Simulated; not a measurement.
# Stack of Hf2CO2 MXene under honeycomb BAs, shifted by two thirds of the diagonal in a perpendicular field

Aim: how the stack of Hf2CO2 MXene under honeycomb BAs, shifted by two thirds of the diagonal screens a field along its normal, and what the field does to its bands. A positive field points along +c.

Calculated with an electronic-structure code; plane-wave DFT, PBE-D3(BJ), built-in PAW.

## Step 1: The structure

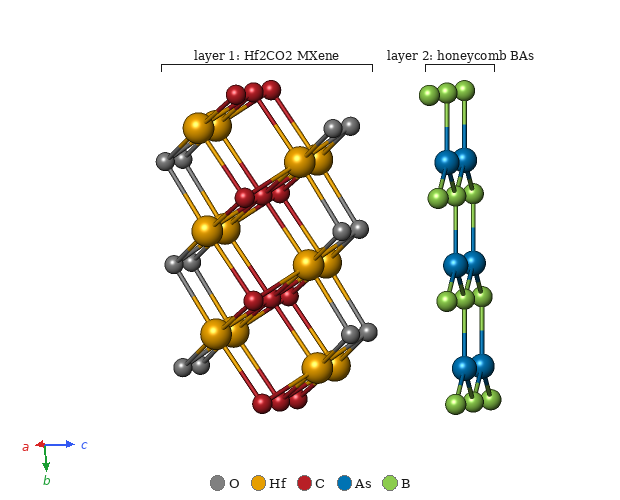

Start, viewed from the side, with the c axis across the page; oxygen grey, hafnium orange, carbon red, arsenic blue, boron green. 2×3×1 cells are drawn. Bonds to atoms that aren't drawn are left out. Some periodic images of atoms are drawn too.

The cell holds 7 atoms: 2 O, 2 Hf, 1 C, 1 As and 1 B. Its edges and angles: a = 3.340 Å, b = 3.339 Å, c = 46.803 Å, α = 90.0°, β = 90.0°, γ = 120.0°. Regions: layer 1: Hf2CO2 MXene, 5 atoms (2 O, 2 Hf and 1 C); layer 2: honeycomb BAs, 2 atoms (1 As and 1 B). Vacuum lies along c.

## Step 2: Relaxation

The starting cell is a guess, so the in-plane lattice and the atoms are relaxed first, with the slab cut off from its images along the normal.

Contents of input.yaml:

```yaml
crystal:
  lattice:
    - [3.3395, 0.0, 0.0]
    - [-1.66975, 2.8920918359, 0.0]
    - [0.0, 0.0, 46.8029467937]
  atoms:
    - { symbol: O, position: [0.3333333333, 0.6666666667, 0.4155721238] }
    - { symbol: Hf, position: [0.6666666667, 0.3333333333, 0.4407568975] }
    - { symbol: C, position: [0.0, 0.0, 0.4684848903] }
    - { symbol: Hf, position: [0.3333333333, 0.6666666667, 0.4962128832] }
    - { symbol: O, position: [0.6666666667, 0.3333333333, 0.5213976569] }
    - { symbol: As, position: [0.3333333333, 0.6666666667, 0.5844278762] }
    - { symbol: B, position: [0.0, 0.0, 0.5844278762] }
  periodic: [true, true, false]
kpoints:
  mp_grid: { grid: [12, 12, 1] }
hamiltonian:
  xc: pbe
  dispersion: d3bj
scf:
  occupations: { method: fermi_dirac, width: 0.05 }
  convergence: { dr2_threshold: 1.0e-09 }
relax:
  f_tol: 0.004
  max_steps: 90
  cell: {}
output:
  write_potential: true
  write_density: true
  volumetric_format: npy
```

Launch:

```bash
dft run input.yaml --threads 2 --pin off --max-ram 4096MiB --backend cpu --events-out ev --progress --plain --runs-dir out
```

Numbers of over 12 decimals in the logs are rounded to 6 here.

The log of the run:

```text
Warning: relax.cell: scf.convergence.dr2_threshold = 1e-9 eV is looser than the 2.18398171493e-10 eV advised for a relaxation that steers and ends on the stress (1e-10 eV for each atom of the cell: 7, times the square of relax.cell.stress_2d_tol = 0.05 N/m over 17.9 Å (the atoms' height at the walk's start and 5 Å past either face), 2.793e-2 GPa, over a crystal's default 0.05). What an SCF threshold leaves in a stress goes as its square root, and in the free energy as the threshold itself, and one threshold admits the most on a small cell: [figures from the program's tests cut] Set scf.convergence.dr2_threshold to 2.18398171493e-10 eV or tighter. [rest of the remark cut]
Engine: dft, x86_64-unknown-linux-gnu
Pseudopotentials: kind: paw
Pseudopotential: O, paw, valence charge 6, recommended cutoff 420 eV (normal), O.paw
Pseudopotential: Hf, paw, valence charge 26, recommended cutoff 420 eV (normal), Hf.paw
Pseudopotential: C, paw, valence charge 4, recommended cutoff 420 eV (normal), C.paw
Pseudopotential: As, paw, valence charge 15, recommended cutoff 420 eV (normal), As.paw
Pseudopotential: B, paw, valence charge 3, recommended cutoff 420 eV (normal), B.paw
Functional definition: PBE
  parameter kappa = 0.804
  parameter beta = 0.066725
  exchange = pbe_x(kappa = kappa, mu = beta*pi^2/3)
  correlation = pbe_c(beta = beta)
Crystal: 7 atoms, lattice volume = 452.029 Å³
Basis set: ecut = 420 eV, 8953 PW (Γ), exchange–correlation on 48×48×640 points (8 copies of the dense FFT grid, shifted against one another)
Bands: 52, of which v1, the nominal top of the filled ones, is band 43 counted from 1 (42 counted from 0)
Symmetry: 6 space group operations
Space group: P3m1 (ITA 156), of the structure as read, at distance tolerance 7.7e-5 Å
k-points: 19 of 144 (time reversal used)
Non-local potential: O, projectors of the file, l = 0: 2, l = 1: 2, l = 2: 1
Non-local potential: Hf, projectors of the file, l = 0: 3, l = 1: 2, l = 2: 2, l = 3: 3
Non-local potential: C, projectors of the file, l = 0: 2, l = 1: 2, l = 2: 1
Non-local potential: As, projectors of the file, l = 0: 2, l = 1: 2, l = 2: 3, l = 3: 1
Non-local potential: B, projectors of the file, l = 0: 2, l = 1: 2, l = 2: 1
PAW form: soft (Blöchl's): semilocal exchange-correlation on the pseudo side does not see the compensation charge
PAW one-centre angular grid: O, 110 points (default); XC on 64 Gauss nodes
PAW one-centre angular grid: Hf, 590 points (default); XC on 64 Gauss nodes
PAW one-centre angular grid: C, 110 points (default); XC on 64 Gauss nodes
PAW one-centre angular grid: As, 590 points (default); XC on 64 Gauss nodes
PAW one-centre angular grid: B, 110 points (default); XC on 64 Gauss nodes
Initial density: superposition of atomic densities (neutral atoms: chi_scale 0, normalization atom), corrected by the library's trained network
Initial wavefunctions: pseudopotential atomic-orbital guess
Functional: x = pbe(κ = 0.804, μ = 0.219515), c = pbe(β = 0.066725)
SCF iter   1: F=—  HF=-37846.599530 eV  |F-HF|=—  |Δ(HF+E_count)|=         —  Δρ=2.99e-3  dr2=4.67e-1  ethr=1.77e-3  ⟨swp⟩=11.8  Hψ=5923  notcnv=0  defer=15
preconditioner: auto → LDOS  [insulator: Δε(μ)=0.168 eV  Ē_g=12.629 eV  σ=0.050 eV  W_gap=0.66  n_scr=30 (ndim 8)  ℏωp=13.5 eV  f_vac=0.761  D(μ)=0.22/eV (n_scr^D=4)  ε∞_Penn≈2.1  β→1.0]
SCF iter   2: F=—  HF=-37846.694244 eV  |F-HF|=—  |Δ(HF+E_count)|=   9.47e-2  Δρ=7.03e-3  dr2=2.63e0  ethr=5.43e-4  ⟨swp⟩=4.9  Hψ=1973  notcnv=0  defer=46  recentre
SCF iter   3: F=—  HF=-37846.567393 eV  |F-HF|=—  |Δ(HF+E_count)|=   1.27e-1  Δρ=1.17e-3  dr2=1.19e-1  ethr=5.43e-4  ⟨swp⟩=4.2  Hψ=1805  notcnv=0  defer=49
SCF iter   4: F=—  HF=-37846.555638 eV  |F-HF|=—  |Δ(HF+E_count)|=   1.18e-2  Δρ=7.91e-4  dr2=7.17e-3  ethr=1.38e-4  ⟨swp⟩=3.3  Hψ=1568  notcnv=0  defer=47
SCF iter   5: F=—  HF=-37846.555037 eV  |F-HF|=—  |Δ(HF+E_count)|=   6.01e-4  Δρ=2.60e-4  dr2=5.65e-3  ethr=8.34e-6  ⟨swp⟩=3.0  Hψ=1777  notcnv=0  defer=48
SCF iter   6: F=—  HF=-37846.554738 eV  |F-HF|=—  |Δ(HF+E_count)|=   2.99e-4  Δρ=9.82e-5  dr2=7.02e-5  ethr=6.57e-6  ⟨swp⟩=1.7  Hψ=1009  notcnv=0  defer=48
SCF iter   7: F=—  HF=-37846.554784 eV  |F-HF|=—  |Δ(HF+E_count)|=   4.60e-5  Δρ=6.33e-5  dr2=2.42e-4  ethr=8.17e-8  ⟨swp⟩=3.4  Hψ=2226  notcnv=0  defer=48
SCF iter   8: F=—  HF=-37846.554773 eV  |F-HF|=—  |Δ(HF+E_count)|=   1.09e-5  Δρ=1.74e-5  dr2=2.59e-6  ethr=8.17e-8  ⟨swp⟩=3.8  Hψ=2155  notcnv=0  defer=48
SCF iter   9: F=—  HF=-37846.554692 eV  |F-HF|=—  |Δ(HF+E_count)|=   8.18e-5  Δρ=1.43e-5  dr2=1.15e-5  ethr=3.02e-9  ⟨swp⟩=3.5  Hψ=2153  notcnv=0  defer=48
SCF iter  10: F=—  HF=-37846.554691 eV  |F-HF|=—  |Δ(HF+E_count)|=   2.81e-7  Δρ=3.52e-6  dr2=1.50e-7  ethr=3.02e-9  ⟨swp⟩=2.8  Hψ=1737  notcnv=0  defer=48
SCF iter  11: F=—  HF=-37846.554691 eV  |F-HF|=—  |Δ(HF+E_count)|=   1.45e-7  Δρ=1.50e-6  dr2=1.63e-8  ethr=1.74e-10  ⟨swp⟩=3.7  Hψ=2190  notcnv=0  defer=48
SCF iter  12: F=—  HF=-37846.554692 eV  |F-HF|=—  |Δ(HF+E_count)|=   7.11e-8  Δρ=4.46e-7  dr2=1.32e-9  ethr=1.90e-11  ⟨swp⟩=3.3  Hψ=1846  notcnv=0  defer=48
SCF iter  13: F=-37846.554692 eV  HF=-37846.554692 eV  |F-HF|=9.75e-10  |Δ(HF+E_count)|=   1.54e-8  Δρ=2.10e-7  dr2=4.56e-10  ethr=1.16e-12  ⟨swp⟩=12.5  Hψ=8459  notcnv=0
SCF 1 converged in 13 iterations: F = -37846.554692 eV  dr2 = 4.56e-10
  greatest PAW one-centre occupation: 0.999 electrons in one spin orbital (limit 2), on the As atom at site 5 (counted from 0), in its partial waves of l = 2
relax step   1: F+E_penalty+E_count = -37846.55469158 eV  Δ(F+E_penalty+E_count) = +0.000e0 eV  max|allowed force component| = 4.302e0 eV/Å  Δτ_max = 0.0000 Å  P = -11.616 N/m  Ω = 452.029 Å³  fix = [c, alpha, beta]  reactions: c +0.000 N/m  (13 SCF iters, accepted)
Crystal: 7 atoms, lattice volume = 444.407 Å³
Basis set: ecut = 420 eV, 8833 PW (Γ), exchange–correlation on 48×48×640 points (8 copies of the dense FFT grid, shifted against one another)
Initial density: handed on by an earlier stage of this run
Initial wavefunctions: those handed on with the density
iter 1 solved again at ethr=1.73e-3 eV; its pass at ethr=3.10e-3 eV (dr2=1.49e0 eV) is discarded
SCF iter   1: F=—  HF=-37847.693462 eV  |F-HF|=—  |Δ(HF+E_count)|=         —  Δρ=1.37e-2  dr2=1.50e0  ethr=1.73e-3  ⟨swp⟩=2.2  Hψ=6454  notcnv=0
preconditioner: auto → Resta (q_TF=auto, 2.075 Å⁻¹)  ε∞=2.1  [insulator: Δε(μ)=0.689 eV  Ē_g=13.120 eV  σ=0.050 eV  W_gap=1.00  n_scr=30 (ndim 8)  ℏωp=13.6 eV  f_vac=0.760  D(μ)=0.00/eV (n_scr^D=0)  ε∞_Penn≈2.1  vacuum switching on, ρ_ref=1.2e-2 e/Å³]
[...]
[... from here on, the SCF cycles and remarks between the steps are left out ...]
relax step   4: F+E_penalty+E_count = -37847.57307583 eV  Δ(F+E_penalty+E_count) = -1.689e-2 eV  max|allowed force component| = 3.319e-1 eV/Å  Δτ_max = 0.1239 Å  P = -1.246 N/m  Ω = 442.142 Å³  energy of the carried Pulay correction = +4.948e-3 eV  fix = [c, alpha, beta]  reactions: c -0.000 N/m  (12 SCF iters, accepted)
relax step   5: F+E_penalty+E_count = -37847.58401525 eV  Δ(F+E_penalty+E_count) = -1.094e-2 eV  max|allowed force component| = 1.350e-1 eV/Å  Δτ_max = 0.1949 Å  P = -0.638 N/m  Ω = 441.670 Å³  energy of the carried Pulay correction = +5.187e-3 eV  fix = [c, alpha, beta]  reactions: c -0.000 N/m  (12 SCF iters, accepted)
relax step   6: F+E_penalty+E_count = -37847.58739453 eV  Δ(F+E_penalty+E_count) = -3.379e-3 eV  max|allowed force component| = 6.173e-2 eV/Å  Δτ_max = 0.0778 Å  P = -0.515 N/m  Ω = 442.509 Å³  energy of the carried Pulay correction = +4.762e-3 eV  fix = [c, alpha, beta]  reactions: c -0.000 N/m  (11 SCF iters, accepted)
relax step   7: F+E_penalty+E_count = -37847.58904946 eV  Δ(F+E_penalty+E_count) = -1.655e-3 eV  max|allowed force component| = 2.060e-3 eV/Å  Δτ_max = 0.0119 Å  P = +0.022 N/m  Ω = 441.308 Å³  energy of the carried Pulay correction = +5.370e-3 eV  fix = [c, alpha, beta]  reactions: c +0.000 N/m  (9 SCF iters, accepted)
relax step   8: F+E_penalty+E_count = -37847.58904747 eV  Δ(F+E_penalty+E_count) = +1.992e-6 eV  max|allowed force component| = 2.095e-3 eV/Å  Δτ_max = 0.0059 Å  P = +0.012 N/m  Ω = 441.338 Å³  energy of the carried Pulay correction = +5.355e-3 eV  fix = [c, alpha, beta]  reactions: c +0.000 N/m  (9 SCF iters, accepted)
relax step   9: F+E_penalty+E_count = -37847.58429719 eV  Δ(F+E_penalty+E_count) = +4.750e-3 eV  max|allowed force component| = 1.772e-3 eV/Å  Δτ_max = 0.0000 Å  P = -0.075 N/m  Ω = 441.338 Å³  fix = [c, alpha, beta]  reactions: c -0.000 N/m  stress off target by 7.52e-2 N/m on what of the cell is left free  SCF on the basis re-selected at this cell (its energy is not comparable with the rows above)  (8 SCF iters)
relax step  10: F+E_penalty+E_count = -37847.58436073 eV  Δ(F+E_penalty+E_count) = -6.354e-5 eV  max|allowed force component| = 1.167e-3 eV/Å  Δτ_max = 0.0011 Å  P = -0.017 N/m  Ω = 441.229 Å³  energy of the carried Pulay correction = +5.698e-5 eV  fix = [c, alpha, beta]  reactions: c -0.000 N/m  (7 SCF iters, accepted)
iter 1 solved again at ethr=1.25e-7 eV; its pass at ethr=3.10e-3 eV (dr2=1.07e-4 eV) is discarded
SCF iter   1: F=—  HF=-37847.584364 eV  |F-HF|=—  |Δ(HF+E_count)|=         —  Δρ=1.42e-6  dr2=6.13e-9  ethr=1.25e-7  ⟨swp⟩=6.8  Hψ=11038  notcnv=0
eigensolver tolerance schedule: the retry pair's looser diagonalisation over-reported the residual by 17490.50 of it (diagonalisation noise at 2.38 of the residual, at the tolerance the schedule requests for it); recorded, not acted on — ethr = c·dr2/N_el stays at c = 1.0e-1
SCF iter   2: F=—  HF=-37847.584305 eV  |F-HF|=—  |Δ(HF+E_count)|=   5.97e-5  Δρ=9.24e-7  dr2=3.90e-9  ethr=7.13e-12  ⟨swp⟩=7.2  Hψ=4663  notcnv=0
SCF iter   3: F=-37847.584305 eV  HF=-37847.584305 eV  |F-HF|=7.35e-10  |Δ(HF+E_count)|=  9.31e-10  Δρ=4.93e-7  dr2=7.28e-10  ethr=1.16e-12  ⟨swp⟩=18.9  Hψ=10998  notcnv=0
SCF 11 converged in 3 iterations: F = -37847.584305 eV  dr2 = 7.28e-10
relax step  11: F+E_penalty+E_count = -37847.58430468 eV  Δ(F+E_penalty+E_count) = +5.606e-5 eV  max|allowed force component| = 1.179e-3 eV/Å  Δτ_max = 0.0000 Å  P = -0.017 N/m  Ω = 441.229 Å³  fix = [c, alpha, beta]  reactions: c -0.000 N/m  stress off target by 1.73e-2 N/m on what of the cell is left free  SCF on the basis re-selected at this cell (its energy is not comparable with the rows above)  (3 SCF iters)
basis re-selected at this cell: Δ(F+E_penalty+E_count) = +5.606e-5 eV, ΔP = -0.001 N/m vs the last step (what re-selecting the basis moved, of the pressure what is left beyond the Pulay correction that the steps carried, after the strain that the cell walked since its last selection, with what the two solves' SCF thresholds leave and, on support functions, any second-order correction that the steps lacked; it is no m [...]
WARN: The output density's exchange-correlation potential varies sharply where the density is thin. Do not read a vacuum level from v_tot or v_xc, or from such a field of the output density. On a cell that repeats whose density bears no net charge and no dipole along the vacuum's axis use v_es (v_loc + v_h of the components); under efield.dipole_correction with no amplitude use v_es + v_field, which holds any externa [...]
SCF converged after 3 iterations
Free energy (F): -37847.584305 eV
Harris-Foulkes:  -37847.584305 eV  (|F-HF|=7.35e-10)
Internal energy: -37847.584294 eV  (E = F + TS)
E sigma→0 (E₀):  -37847.584299 eV
Entropy (-TS):   -0.000010 eV (-0.001 meV/atom)
Fermi energy:    -4.640400 eV
--- Per-component energies (eV) ---
  E_band       = -1945.765794
  E_kinetic    = 1432.154484
  E_local      = -634551.208103  (includes V_loc(G=0)·N_el)
  E_nonlocal   = -3021.852400
  E_hartree    = 316046.734989
  E_xc         = -906.374152
  E_vxc        = -896.785888  (∫ρ·V_xc dr)
  E_paw        = -16184.384408  (= ΣΔE_a)
  E_vpaw       = 2998.458147  (= ΣTr[D̂ρ^β])
  E_aug_tail   = 0.004873  (compensation charges beyond the density's cutoff)
  E_ewald      = 299338.787163
  E_disp       = -1.446739  (pairwise vdW)
  E_smearing   = -0.000010  (= −TS)
  E_closure    = 0.000000  (closes the sum)
  Σ components = -37847.584305   (vs F -37847.584305, Δ=0.00e0)
--- Forces (eV/Å), atoms counted from 1 ---
  atom   1  O      0.00000000     0.00000000     0.00053017
  atom   2  Hf     0.00000000     0.00000000    -0.00056869
  atom   3  C      0.00000000     0.00000000     0.00111780
  atom   4  Hf    -0.00000000    -0.00000000     0.00011446
  atom   5  O      0.00000000    -0.00000000    -0.00117966
  atom   6  As     0.00000000    -0.00000000     0.00078897
  atom   7  B      0.00000000    -0.00000000    -0.00080745
  max |Σ_I F_I| component: 4.40e-6 eV/Å
--- 2D stress c σ (N/m, compression-positive) ---
       -0.017311       0.000000      -0.000000
        0.000000      -0.017311      -0.000000
       -0.000000      -0.000000      -0.000000
  P = ½ c Tr σ = -0.0173 N/m
--- Band table (eV; the first three rows and the last of 19) ---
  k-point 0: bands = [... 39 lower, -6.3847, -6.3847, -5.2082, -5.2082, -3.0040, -3.0040, -2.5999, -1.3270, ... 5 higher]
  k-point 1: bands = [... 39 lower, -6.6143, -6.3276, -5.7864, -5.4634, -3.0366, -2.6831, -2.4740, -1.3356, ... 5 higher]
  k-point 2: bands = [... 39 lower, -7.1429, -6.8519, -6.1309, -5.9166, -3.3830, -2.0995, -2.0742, -1.3318, ... 5 higher]
  k-point 18: bands = [... 39 lower, -7.5911, -7.5495, -7.5376, -5.0333, -4.2321, -2.6569, -1.7232, -1.6832, ... 5 higher]
  the weakly bound empty levels are not read free of the cell's end (no_gap_told)
--- Relaxed structure (9 steps of the walk, 9 accepted, 2 SCFs on fresh bases) ---
  F+E_penalty+E_count = -37847.58430468 eV   max|allowed force component| = 1.179e-3 eV/Å   (the final SCF, on the basis selected at the relaxed cell)
  cell:  # Å, volume = 441.2291 Å³
    - [3.299363, 0, 0]
    - [-1.649682, 2.857333, 0]
    - [0, 0, 46.8029467937]
  atoms:
    - { symbol: O, position: [0.333333, 0.666667, 0.419975] }
    - { symbol: Hf, position: [0.666667, 0.333333, 0.439618] }
    - { symbol: C, position: [7.40148683088823e-17, 1.4727448284591006e-17, 0.468893] }
    - { symbol: Hf, position: [0.333333, 0.666667, 0.498168] }
    - { symbol: O, position: [0.666667, 0.333333, 0.517640] }
    - { symbol: As, position: [0.333333, 0.666667, 0.582922] }
    - { symbol: B, position: [7.401486830888227e-17, 1.472744828459101e-17, 0.584063] }
```

Elapsed: 11 min, on 2 threads of Intel Xeon at 2.50GHz (Skylake/Cascade Lake), shared host; peak memory 0.92 GiB; 20 min of CPU time.

The steps of the relaxation:

| step | energy less that of the first step (eV) | largest force component (eV/Å) | volume (Å³) |
| --- | --- | --- | --- |
| 1 | 0.0000 | 4.3017 | 452.03 |
| 2 | -0.6740 | 3.5593 | 444.41 |
| 3 | -1.0015 | 0.3201 | 448.52 |
| 4 | -1.0184 | 0.3319 | 442.14 |
| 5 | -1.0293 | 0.1350 | 441.67 |
| 6 | -1.0327 | 0.0617 | 442.51 |
| 7 | -1.0344 | 0.0021 | 441.31 |
| 8 | -1.0344 | 0.0021 | 441.34 |
| 9* | -1.0296 | 0.0018 | 441.34 |
| 10 | -1.0297 | 0.0012 | 441.23 |
| 11* | -1.0296 | 0.0012 | 441.23 |

Relaxation steps marked * repeat the geometry before them on a plane-wave basis chosen anew for their cell, so energy and pressure can jump there.

Forces are held to the 6 operations that the run works with; a distortion that breaks them can't arise in this run.

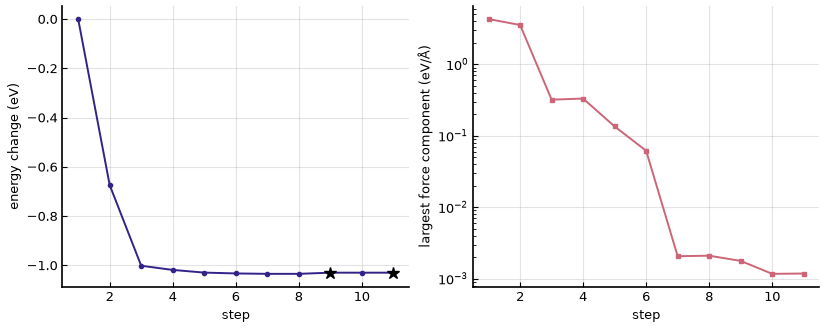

Energy and largest force along the relaxation. Stars mark steps on a basis chosen anew.

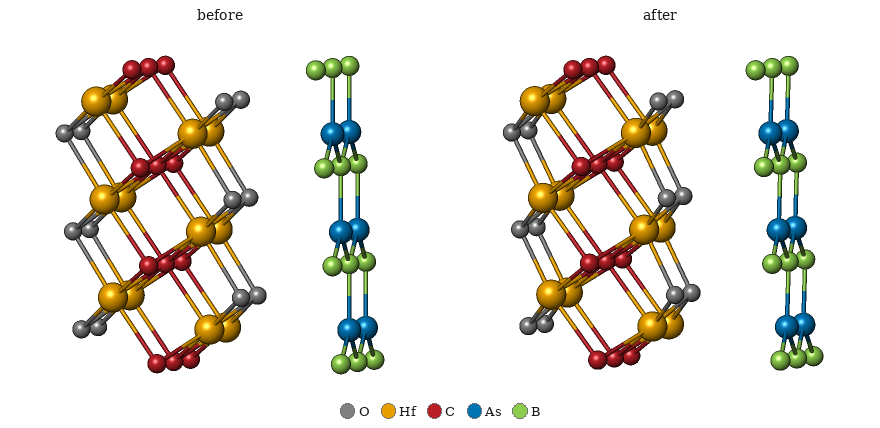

Before and after, at one scale. Bonds to atoms that aren't drawn are left out.

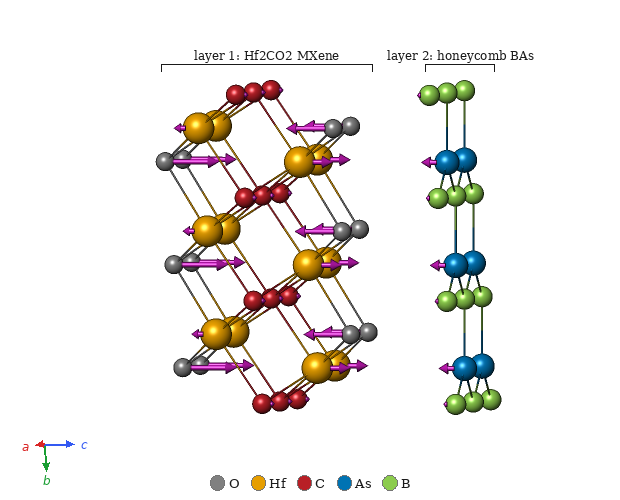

Displacements in the relaxation, exaggerated, measured against the changing cell; the longest in the cell stands for 0.21 Å. Bonds to atoms that aren't drawn are left out. 2×3×1 cells are drawn. Some periodic images of atoms are drawn too.

```
cell as run  before  after  change
      a (Å)   3.340  3.299  -1.2 %
      b (Å)   3.339  3.299  -1.2 %
```

The atoms that moved most (Å, along periodic axes as changes of fractional coordinates times the final cell, across vacuum about the mean position):

```
atom     dx     dy      dz  length
  O1  0.000  0.000   0.206   0.206
  O5  0.000  0.000  -0.176   0.176
 Hf4  0.000  0.000   0.092   0.092
 As6  0.000  0.000  -0.070   0.070
 Hf2  0.000  0.000  -0.053   0.053
  C3  0.000  0.000   0.019   0.019
  B7  0.000  0.000  -0.017   0.017
```

The lattice constant a goes from 3.340 to 3.299 Å.

[end of part 1 of 2]

[Logs are printed without paths, hosts, clocks, repeated set-up lines and the standing remarks that a program may print on its own settings, such as how far it seeks lower states.]

[Hosts, paths, dates, database ids (printed as entryN), source tags and the programs' standing remarks are cut or masked in the printed files.]

[Maps of the electrostatic potential energy from the program leave out the sawtooth potential of an applied field or a dipole correction, so their vacuum need not be flat; planar profiles and work functions include it.]
